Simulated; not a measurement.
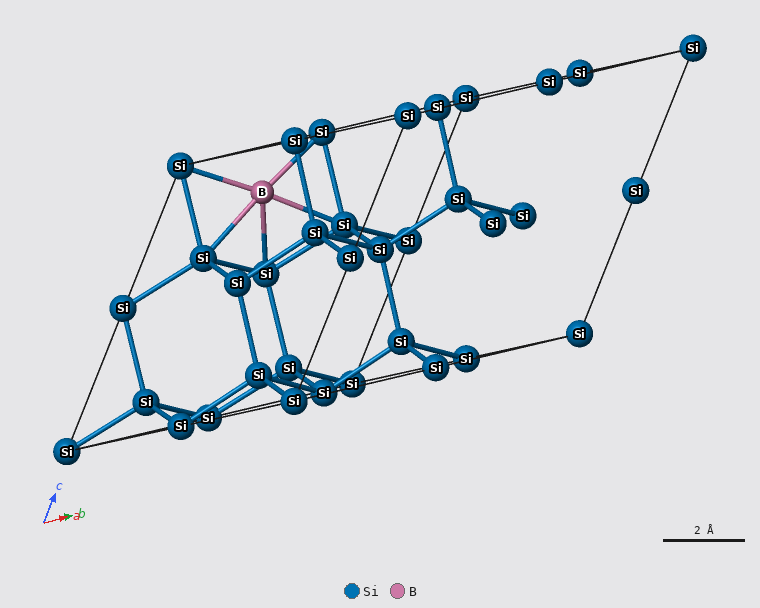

Figure 1. The input geometry (ball-and-stick view of the cell of the calculation, seen at an oblique angle). Near neighbours in the crystal (not all of them lie inside the picture): Si has 1 B at 2.18 to 2.30 Å and 4 Si at 2.32 to 2.40 Å; Si has 4 Si at 2.32 to 2.40 Å; B has 6 Si at 2.18 to 2.30 Å.

## Molecular dynamics, with input and output: Si$_{16}$B (part 1 of 2)

System: Si$_{16}$B (defect cell, 17 atoms in the cell).
Method: DFT PBE-D3(BJ), scalar-relativistic, plane waves, PAW, PAW set soft_1, spin-polarised.

It belongs to a series of runs on one base structure; here: dynamics from the start.

Input:
```yaml
accuracy: low
crystal:
  lattice:
    - [0.0, 5.43, 5.43]
    - [5.43, 0.0, 5.43]
    - [5.43, 5.43, 0.0]
  atoms:
    - { symbol: Si, position: [-0.00729733, 0.00562113, -0.00020729] }
    - { symbol: Si, position: [0.13358327, 0.12349945, 0.11912534] }
    - { symbol: Si, position: [-0.0073104, 0.00258551, 0.50195186] }
    - { symbol: Si, position: [0.13038957, 0.12562505, 0.62375788] }
    - { symbol: Si, position: [-0.00792043, 0.50196885, 0.0003329] }
    - { symbol: Si, position: [0.13283177, 0.62251686, 0.12210533] }
    - { symbol: Si, position: [-0.00519813, 0.50017953, 0.50438489] }
    - { symbol: Si, position: [0.13079442, 0.61980833, 0.62361966] }
    - { symbol: Si, position: [0.50387013, -0.00158121, -0.00022471] }
    - { symbol: Si, position: [0.62199228, 0.12541812, 0.1275016] }
    - { symbol: Si, position: [0.50155673, -0.0012302, 0.50065032] }
    - { symbol: Si, position: [0.6187568, 0.12691446, 0.62752249] }
    - { symbol: Si, position: [0.50685648, 0.49752102, -0.00170775] }
    - { symbol: Si, position: [0.6214982, 0.62561771, 0.1276684] }
    - { symbol: Si, position: [0.50180877, 0.49912228, 0.50071651] }
    - { symbol: Si, position: [0.62345767, 0.62537717, 0.62614817] }
    - { symbol: B, position: [0.05754289, 0.31060833, 0.82401651] }
magnetization:
  spin_polarized: true
basis:
  ecutwfc: 420.0
kpoints:
  mp_grid: { grid: [2, 2, 2] }
hamiltonian:
  xc: pbe
  dispersion: d3bj
  pseudopotentials: { kind: paw, paw: { folder: soft_1 } }
scf:
  occupations: { method: fermi_dirac, width: 0.05 }
  lower_state_search: "off"
md:
  timestep: 1
  n_steps: 110
  ensemble: nvt_langevin
  temperature: 900.0
  initial_velocities: maxwell_boltzmann
  seed: 543731
  friction: 0.01
```

Run on 1 thread of Arm Neoverse V1, 24 GiB of memory available, shared host.

Launch command:
```bash
dft run input.yaml --threads 1 --pin off --max-ram 3072MiB --backend cpu --events-out ev --progress --plain --runs-dir out
```

Log:
```
Warning: md: disabling space-group detection — thermal motion breaks the input geometry's symmetry, so no spatial operation reduces the k-mesh or symmetrises the density; time reversal is kept, so that k and −k are solved as one point where they differ and the mesh holds both, and exact exchange and, on two spinor components, a DFT+U term hold to it where the run has them: on two components no moment then forms, and a state that bears one, which a typed moment (crystal.atoms[].spin; refused beside efield: under a hybrid functional) reaches, can lie lower, under hf by electronvolts; crystal.symmetry.detect: false (a key that needs symmetry detection or time reversal refuses this as the deck is read) with time_reversal: false beside it drops time reversal too
Engine: dft, aarch64-unknown-linux-gnu
Pseudopotentials: kind: paw
Pseudopotential: Si, paw, valence charge 4, recommended cutoff 420 eV (normal), [file]
Pseudopotential: B, paw, valence charge 3, recommended cutoff 420 eV (normal), [file]
Functional definition: PBE
  parameter kappa = 0.804
  parameter beta = 0.06672455060314922
  exchange = pbe_x(kappa = kappa, mu = beta*pi^2/3)
  correlation = pbe_c(beta = beta)
Crystal: 17 atoms, lattice volume = 320.206 Å³
Basis set: ecut = 420 eV, 6231 PW (Γ), exchange–correlation on 108×108×108 points (8 copies of the dense FFT grid, shifted against one another)
Bands: 51, of which v1, the nominal top of the filled ones, is band 34 counted from 1 (33 counted from 0)
Symmetry: 1 space group operations
k-points: 8
Non-local potential: Si, projectors of the file, l = 0: 2, l = 1: 2, l = 2: 1
Non-local potential: B, projectors of the file, l = 0: 2, l = 1: 2, l = 2: 1
PAW form: soft (Blöchl's): semilocal exchange-correlation on the pseudo side does not see the compensation charge
PAW one-centre angular grid: Si, 110 points (default); XC on 64 Gauss nodes
PAW one-centre angular grid: B, 110 points (default); XC on 64 Gauss nodes
Initial density: superposition of atomic densities (chi_scale 0.1, normalization cell, long waves kept (reshape's long-wave potential 0.02 eV rms))
Initial wavefunctions: pseudopotential atomic-orbital guess
Functional: x = pbe(κ = 0.804, μ = 0.2195149727645171), c = pbe(β = 0.06672455060314922)
SCF iter   1: F=—  HF=-10331.282769 eV  |F-HF|=—  |Δ(HF+E_count)|=         —  Δρ=2.34e-2 (↑2.34e-2 ↓2.34e-2)  dr2=8.23e0  dr2_m=0.00e0  M=0.000 μB ∫|m|=0.000 μB  β_m=0.30  ethr=3.10e-3  ⟨swp⟩=10.2  Hψ=2495  notcnv=0  defer=13
preconditioner: auto → Resta (q_TF=auto, 2.102 Å⁻¹)  ε∞=5.4  [insulator: Δε(μ)=0.447 eV  Ē_g=8.134 eV  σ=0.050 eV  W_gap=0.52  n_scr=58 (ndim 8)  ℏωp=17.0 eV  f_vac=0.000  D(μ)=8.54/eV (n_scr^D=58)  ε∞_Penn≈5.4]
spin=Collinear: Resta preconditioning applied to the charge; magnetization (m = ρ↑ − ρ↓) channel mixes plain (no charge-response kernel on spin).
SCF iter   2: F=—  HF=-10330.318557 eV  |F-HF|=—  |Δ(HF+E_count)|=   9.64e-1  Δρ=1.71e-2 (↑1.71e-2 ↓1.71e-2)  dr2=3.82e0  dr2_m=0.00e0  M=0.000 μB ∫|m|=0.000 μB  β_m=0.63  ethr=3.10e-3  ⟨swp⟩=2.5  Hψ=527  notcnv=0  defer=44
preconditioner: auto → Kerker (q_TF=auto, 2.102 Å⁻¹)  [metal: Δε(μ)=0.008 eV  Ē_g=8.094 eV  σ=0.050 eV  W_gap=0.04  n_scr=58 (ndim 8)  ℏωp=17.0 eV  f_vac=0.000  D(μ)=7.60/eV (n_scr^D=58)]
spin=Collinear: Kerker preconditioning applied to the charge; magnetization (m = ρ↑ − ρ↓) channel mixes plain (no charge-response kernel on spin).
SCF iter   3: F=—  HF=-10321.540464 eV  |F-HF|=—  |Δ(HF+E_count)|=    8.78e0  Δρ=1.64e-2 (↑1.60e-2 ↓1.64e-2)  dr2=2.41e-1  dr2_m=7.49e-1  M=8.684 μB ∫|m|=8.684 μB  ethr=3.10e-3  ⟨swp⟩=2.6  Hψ=571  notcnv=0  defer=44
Mixer restart at iter 3: flushing history
SCF iter   4: F=—  HF=-10328.503056 eV  |F-HF|=—  |Δ(HF+E_count)|=         —  Δρ=1.40e-2 (↑1.18e-2 ↓1.40e-2)  dr2=2.29e-1  dr2_m=4.55e-1  M=1.598 μB ∫|m|=1.621 μB  β_m=0.63  ethr=3.60e-4  ⟨swp⟩=4.9  Hψ=2078  notcnv=0  defer=128
SCF iter   5: F=—  HF=-10329.214601 eV  |F-HF|=—  |Δ(HF+E_count)|=   7.12e-1  Δρ=6.69e-3 (↑5.49e-3 ↓6.69e-3)  dr2=7.21e-2  dr2_m=9.89e-2  M=0.974 μB ∫|m|=1.026 μB  β_m=0.82  ethr=3.42e-4  ⟨swp⟩=2.2  Hψ=1052  notcnv=0  defer=121
SCF iter   6: F=—  HF=-10329.443903 eV  |F-HF|=—  |Δ(HF+E_count)|=   2.29e-1  Δρ=1.21e-3 (↑1.21e-3 ↓9.95e-4)  dr2=5.22e-3  dr2_m=2.90e-3  M=0.474 μB ∫|m|=0.531 μB  β_m=0.91  ethr=1.08e-4  ⟨swp⟩=2.7  Hψ=1424  notcnv=0  defer=121
SCF iter   7: F=—  HF=-10329.456573 eV  |F-HF|=—  |Δ(HF+E_count)|=   1.27e-2  Δρ=5.96e-4 (↑4.05e-4 ↓5.96e-4)  dr2=1.25e-3  dr2_m=6.43e-4  M=0.353 μB ∫|m|=0.383 μB  β_m=0.95  ethr=7.79e-6  ⟨swp⟩=2.6  Hψ=1267  notcnv=0  defer=121
SCF iter   8: F=—  HF=-10329.460073 eV  |F-HF|=—  |Δ(HF+E_count)|=   3.50e-3  Δρ=2.60e-4 (↑2.60e-4 ↓2.24e-4)  dr2=6.04e-5  dr2_m=1.65e-4  M=0.232 μB ∫|m|=0.249 μB  β_m=0.98  ethr=1.86e-6  ⟨swp⟩=2.7  Hψ=1270  notcnv=0  defer=121
SCF iter   9: F=—  HF=-10329.460778 eV  |F-HF|=—  |Δ(HF+E_count)|=   7.06e-4  Δρ=1.54e-4 (↑1.54e-4 ↓1.54e-4)  dr2=1.23e-5  dr2_m=6.81e-5  M=0.164 μB ∫|m|=0.176 μB  β_m=0.99  ethr=9.02e-8  ⟨swp⟩=3.4  Hψ=1778  notcnv=0  defer=121
SCF iter  10: F=—  HF=-10329.461391 eV  |F-HF|=—  |Δ(HF+E_count)|=   6.13e-4  Δρ=4.47e-5 (↑4.47e-5 ↓3.67e-5)  dr2=1.20e-5  dr2_m=3.48e-6  M=0.038 μB ∫|m|=0.041 μB  β_m=0.99  ethr=1.83e-8  ⟨swp⟩=4.4  Hψ=1987  notcnv=0  defer=121
Mixer restart at iter 10: flushing history
SCF iter  11: F=—  HF=-10329.461436 eV  |F-HF|=—  |Δ(HF+E_count)|=         —  Δρ=5.93e-6 (↑5.93e-6 ↓5.93e-6)  dr2=1.02e-6  dr2_m=1.29e-13  M=0.000 μB ∫|m|=0.000 μB  β_m=0.99  ethr=1.80e-8  ⟨swp⟩=7.0  Hψ=2608  notcnv=0  defer=86
SCF iter  12: F=—  HF=-10329.461437 eV  |F-HF|=—  |Δ(HF+E_count)|=   3.50e-7  Δρ=2.60e-6 (↑2.60e-6 ↓2.60e-6)  dr2=2.24e-7  dr2_m=7.01e-14  M=0.000 μB ∫|m|=0.000 μB  β_m=1.00  ethr=1.52e-9  ⟨swp⟩=2.9  Hψ=1480  notcnv=0  defer=86
SCF iter  13: F=-10329.461437 eV  HF=-10329.461437 eV  |F-HF|=1.04e-8  |Δ(HF+E_count)|=   1.02e-7  Δρ=9.67e-7 (↑9.67e-7 ↓9.67e-7)  dr2=3.81e-8  dr2_m=6.08e-15  M=0.000 μB ∫|m|=0.000 μB  ethr=1.49e-10  ⟨swp⟩=4.0  Hψ=2280  notcnv=0
SCF 1 converged in 13 iterations: F = -10329.461437 eV  dr2 = 3.81e-8
  greatest PAW one-centre occupation: 0.630 electrons in one spin orbital (limit 2), on the Si atom at site 2 (counted from 0), in its partial waves of l = 0
md step     0: t =     0.00 fs  T =   847.1 K  F+E_penalty+E_count = -10329.46143694 eV  E_kin = 1.861344 eV  (13 SCF iters)
Initial density: handed on by an earlier stage of this run
Initial wavefunctions: those handed on with the density
iter 1 solved again at ethr=6.60e-6 eV; its pass at ethr=3.10e-3 eV (dr2=4.42e-3 eV) is discarded
SCF iter   1: F=—  HF=-10329.453318 eV  |F-HF|=—  |Δ(HF+E_count)|=         —  Δρ=5.24e-4 (↑5.24e-4 ↓5.24e-4)  dr2=5.83e-3  dr2_m=1.01e-13  M=-0.000 μB ∫|m|=0.000 μB  β_m=0.30  ethr=6.60e-6  ⟨swp⟩=4.2  Hψ=3899  notcnv=0  defer=2
preconditioner: auto → Kerker (q_TF=auto, 2.102 Å⁻¹)  [metal: Δε(μ)=0.004 eV  Ē_g=7.994 eV  σ=0.050 eV  W_gap=0.02  n_scr=58 (ndim 8)  ℏωp=17.0 eV  f_vac=0.000  D(μ)=7.48/eV (n_scr^D=58)]
spin=Collinear: Kerker preconditioning applied to the charge; magnetization (m = ρ↑ − ρ↓) channel mixes plain (no charge-response kernel on spin).
SCF iter   2: F=—  HF=-10329.452503 eV  |F-HF|=—  |Δ(HF+E_count)|=   8.15e-4  Δρ=3.74e-4 (↑3.74e-4 ↓3.74e-4)  dr2=2.87e-3  dr2_m=5.21e-14  M=-0.000 μB ∫|m|=0.000 μB  β_m=0.65  ethr=6.60e-6  ⟨swp⟩=1.6  Hψ=826  notcnv=0  defer=2
SCF iter   3: F=—  HF=-10329.451723 eV  |F-HF|=—  |Δ(HF+E_count)|=   7.80e-4  Δρ=3.62e-5 (↑3.62e-5 ↓3.62e-5)  dr2=1.58e-5  dr2_m=1.04e-13  M=-0.000 μB ∫|m|=0.000 μB  β_m=0.75  ethr=4.29e-6  ⟨swp⟩=2.1  Hψ=1184  notcnv=0  defer=2
SCF iter   4: F=—  HF=-10329.451687 eV  |F-HF|=—  |Δ(HF+E_count)|=   3.61e-5  Δρ=1.12e-5 (↑1.12e-5 ↓1.12e-5)  dr2=2.05e-6  dr2_m=4.73e-14  M=-0.000 μB ∫|m|=0.000 μB  β_m=0.88  ethr=2.36e-8  ⟨swp⟩=2.2  Hψ=1366  notcnv=0  defer=2
SCF iter   5: F=—  HF=-10329.451687 eV  |F-HF|=—  |Δ(HF+E_count)|=   3.08e-7  Δρ=2.65e-6 (↑2.65e-6 ↓2.65e-6)  dr2=1.94e-7  dr2_m=1.62e-14  M=-0.000 μB ∫|m|=0.000 μB  β_m=0.94  ethr=3.07e-9  ⟨swp⟩=2.9  Hψ=1300  notcnv=0  defer=2
SCF iter   6: F=-10329.451687 eV  HF=-10329.451687 eV  |F-HF|=2.21e-9  |Δ(HF+E_count)|=   4.50e-8  Δρ=8.27e-7 (↑8.27e-7 ↓8.27e-7)  dr2=2.55e-8  dr2_m=7.26e-15  M=-0.000 μB ∫|m|=0.000 μB  ethr=1.49e-10  ⟨swp⟩=4.0  Hψ=2268  notcnv=0
SCF 2 converged in 6 iterations: F = -10329.451687 eV  dr2 = 2.55e-8
md step     1: t =     1.00 fs  T =   850.8 K  F+E_penalty+E_count = -10329.45168699 eV  E_kin = 1.869628 eV  (6 SCF iters)
[... from here on the SCF iterations and repeated set-up lines of each step are left out, up to the last step ...]
md step     2: t =     2.00 fs  T =   875.3 K  F+E_penalty+E_count = -10329.42309728 eV  E_kin = 1.923416 eV  (6 SCF iters)
md step     3: t =     3.00 fs  T =   850.0 K  F+E_penalty+E_count = -10329.37648273 eV  E_kin = 1.867802 eV  (6 SCF iters)
md step     4: t =     4.00 fs  T =   875.1 K  F+E_penalty+E_count = -10329.31328293 eV  E_kin = 1.922874 eV  (6 SCF iters)
md step     5: t =     5.00 fs  T =   840.3 K  F+E_penalty+E_count = -10329.23315709 eV  E_kin = 1.846396 eV  (6 SCF iters)
md step     6: t =     6.00 fs  T =   835.2 K  F+E_penalty+E_count = -10329.13665641 eV  E_kin = 1.835292 eV  (6 SCF iters)
md step     7: t =     7.00 fs  T =   737.0 K  F+E_penalty+E_count = -10329.02900952 eV  E_kin = 1.619557 eV  (6 SCF iters)
md step     8: t =     8.00 fs  T =   706.4 K  F+E_penalty+E_count = -10328.91440357 eV  E_kin = 1.552295 eV  (6 SCF iters)
md step     9: t =     9.00 fs  T =   665.8 K  F+E_penalty+E_count = -10328.79427107 eV  E_kin = 1.463069 eV  (6 SCF iters)
md step    10: t =    10.00 fs  T =   580.0 K  F+E_penalty+E_count = -10328.67416835 eV  E_kin = 1.274395 eV  (6 SCF iters)
md step    11: t =    11.00 fs  T =   551.6 K  F+E_penalty+E_count = -10328.55793480 eV  E_kin = 1.212047 eV  (6 SCF iters)
md step    12: t =    12.00 fs  T =   511.0 K  F+E_penalty+E_count = -10328.44673314 eV  E_kin = 1.122899 eV  (6 SCF iters)
md step    13: t =    13.00 fs  T =   437.4 K  F+E_penalty+E_count = -10328.34478739 eV  E_kin = 0.961186 eV  (6 SCF iters)
md step    14: t =    14.00 fs  T =   372.5 K  F+E_penalty+E_count = -10328.26120290 eV  E_kin = 0.818645 eV  (6 SCF iters)
md step    15: t =    15.00 fs  T =   400.2 K  F+E_penalty+E_count = -10328.19746326 eV  E_kin = 0.879474 eV  (6 SCF iters)
md step    16: t =    16.00 fs  T =   363.8 K  F+E_penalty+E_count = -10328.15280468 eV  E_kin = 0.799328 eV  (6 SCF iters)
md step    17: t =    17.00 fs  T =   369.6 K  F+E_penalty+E_count = -10328.12894135 eV  E_kin = 0.812251 eV  (6 SCF iters)
md step    18: t =    18.00 fs  T =   395.6 K  F+E_penalty+E_count = -10328.12081184 eV  E_kin = 0.869341 eV  (6 SCF iters)
md step    19: t =    19.00 fs  T =   448.2 K  F+E_penalty+E_count = -10328.12608018 eV  E_kin = 0.984824 eV  (6 SCF iters)
md step    20: t =    20.00 fs  T =   464.4 K  F+E_penalty+E_count = -10328.14999095 eV  E_kin = 1.020580 eV  (6 SCF iters)
md step    21: t =    21.00 fs  T =   485.9 K  F+E_penalty+E_count = -10328.19556823 eV  E_kin = 1.067666 eV  (6 SCF iters)
md step    22: t =    22.00 fs  T =   524.1 K  F+E_penalty+E_count = -10328.25667247 eV  E_kin = 1.151712 eV  (6 SCF iters)
md step    23: t =    23.00 fs  T =   578.3 K  F+E_penalty+E_count = -10328.32743813 eV  E_kin = 1.270799 eV  (6 SCF iters)
md step    24: t =    24.00 fs  T =   604.3 K  F+E_penalty+E_count = -10328.39825436 eV  E_kin = 1.327870 eV  (6 SCF iters)
md step    25: t =    25.00 fs  T =   596.5 K  F+E_penalty+E_count = -10328.46158704 eV  E_kin = 1.310860 eV  (6 SCF iters)
md step    26: t =    26.00 fs  T =   626.7 K  F+E_penalty+E_count = -10328.51442538 eV  E_kin = 1.377174 eV  (6 SCF iters)
md step    27: t =    27.00 fs  T =   659.4 K  F+E_penalty+E_count = -10328.55671928 eV  E_kin = 1.448990 eV  (6 SCF iters)
md step    28: t =    28.00 fs  T =   702.6 K  F+E_penalty+E_count = -10328.59377751 eV  E_kin = 1.544012 eV  (6 SCF iters)
md step    29: t =    29.00 fs  T =   667.1 K  F+E_penalty+E_count = -10328.62234779 eV  E_kin = 1.465981 eV  (6 SCF iters)
md step    30: t =    30.00 fs  T =   677.7 K  F+E_penalty+E_count = -10328.63601675 eV  E_kin = 1.489110 eV  (6 SCF iters)
md step    31: t =    31.00 fs  T =   709.2 K  F+E_penalty+E_count = -10328.63570087 eV  E_kin = 1.558346 eV  (6 SCF iters)
md step    32: t =    32.00 fs  T =   749.7 K  F+E_penalty+E_count = -10328.62331105 eV  E_kin = 1.647334 eV  (6 SCF iters)
md step    33: t =    33.00 fs  T =   770.4 K  F+E_penalty+E_count = -10328.60074275 eV  E_kin = 1.692874 eV  (6 SCF iters)
md step    34: t =    34.00 fs  T =   778.6 K  F+E_penalty+E_count = -10328.56987664 eV  E_kin = 1.710942 eV  (6 SCF iters)
md step    35: t =    35.00 fs  T =   809.1 K  F+E_penalty+E_count = -10328.53225407 eV  E_kin = 1.777833 eV  (6 SCF iters)
md step    36: t =    36.00 fs  T =   750.3 K  F+E_penalty+E_count = -10328.49297729 eV  E_kin = 1.648792 eV  (6 SCF iters)
md step    37: t =    37.00 fs  T =   740.0 K  F+E_penalty+E_count = -10328.45170803 eV  E_kin = 1.626185 eV  (6 SCF iters)
md step    38: t =    38.00 fs  T =   709.5 K  F+E_penalty+E_count = -10328.40835942 eV  E_kin = 1.559151 eV  (6 SCF iters)
md step    39: t =    39.00 fs  T =   745.9 K  F+E_penalty+E_count = -10328.36632645 eV  E_kin = 1.639129 eV  (6 SCF iters)
md step    40: t =    40.00 fs  T =   693.1 K  F+E_penalty+E_count = -10328.32521197 eV  E_kin = 1.522936 eV  (6 SCF iters)
md step    41: t =    41.00 fs  T =   684.7 K  F+E_penalty+E_count = -10328.28841545 eV  E_kin = 1.504499 eV  (6 SCF iters)
md step    42: t =    42.00 fs  T =   667.9 K  F+E_penalty+E_count = -10328.25884610 eV  E_kin = 1.467696 eV  (6 SCF iters)
md step    43: t =    43.00 fs  T =   691.9 K  F+E_penalty+E_count = -10328.23264474 eV  E_kin = 1.520307 eV  (6 SCF iters)
md step    44: t =    44.00 fs  T =   735.3 K  F+E_penalty+E_count = -10328.20490219 eV  E_kin = 1.615802 eV  (6 SCF iters)
md step    45: t =    45.00 fs  T =   694.5 K  F+E_penalty+E_count = -10328.17946632 eV  E_kin = 1.526052 eV  (6 SCF iters)
md step    46: t =    46.00 fs  T =   650.4 K  F+E_penalty+E_count = -10328.16213116 eV  E_kin = 1.429225 eV  (6 SCF iters)
md step    47: t =    47.00 fs  T =   687.5 K  F+E_penalty+E_count = -10328.15531430 eV  E_kin = 1.510688 eV  (6 SCF iters)
md step    48: t =    48.00 fs  T =   714.6 K  F+E_penalty+E_count = -10328.15818558 eV  E_kin = 1.570351 eV  (6 SCF iters)
md step    49: t =    49.00 fs  T =   767.0 K  F+E_penalty+E_count = -10328.16309104 eV  E_kin = 1.685329 eV  (6 SCF iters)
md step    50: t =    50.00 fs  T =   756.4 K  F+E_penalty+E_count = -10328.17165105 eV  E_kin = 1.662145 eV  (6 SCF iters)
md step    51: t =    51.00 fs  T =   753.2 K  F+E_penalty+E_count = -10328.18828063 eV  E_kin = 1.655050 eV  (6 SCF iters)
md step    52: t =    52.00 fs  T =   755.4 K  F+E_penalty+E_count = -10328.20775601 eV  E_kin = 1.659862 eV  (6 SCF iters)
md step    53: t =    53.00 fs  T =   772.3 K  F+E_penalty+E_count = -10328.23276951 eV  E_kin = 1.697173 eV  (6 SCF iters)
md step    54: t =    54.00 fs  T =   789.3 K  F+E_penalty+E_count = -10328.26689598 eV  E_kin = 1.734490 eV  (6 SCF iters)
md step    55: t =    55.00 fs  T =   780.1 K  F+E_penalty+E_count = -10328.30062795 eV  E_kin = 1.714316 eV  (6 SCF iters)
md step    56: t =    56.00 fs  T =   743.3 K  F+E_penalty+E_count = -10328.32721808 eV  E_kin = 1.633396 eV  (6 SCF iters)
md step    57: t =    57.00 fs  T =   763.4 K  F+E_penalty+E_count = -10328.34826550 eV  E_kin = 1.677523 eV  (6 SCF iters)
md step    58: t =    58.00 fs  T =   742.5 K  F+E_penalty+E_count = -10328.36403559 eV  E_kin = 1.631669 eV  (6 SCF iters)
md step    59: t =    59.00 fs  T =   726.7 K  F+E_penalty+E_count = -10328.37305895 eV  E_kin = 1.596830 eV  (6 SCF iters)
```

The PBE-D3(BJ) dynamics run behind this (17 atoms in its input) took 21 min of wall time on one thread of Arm Neoverse V1. The machine was shared, and the program was a development build.
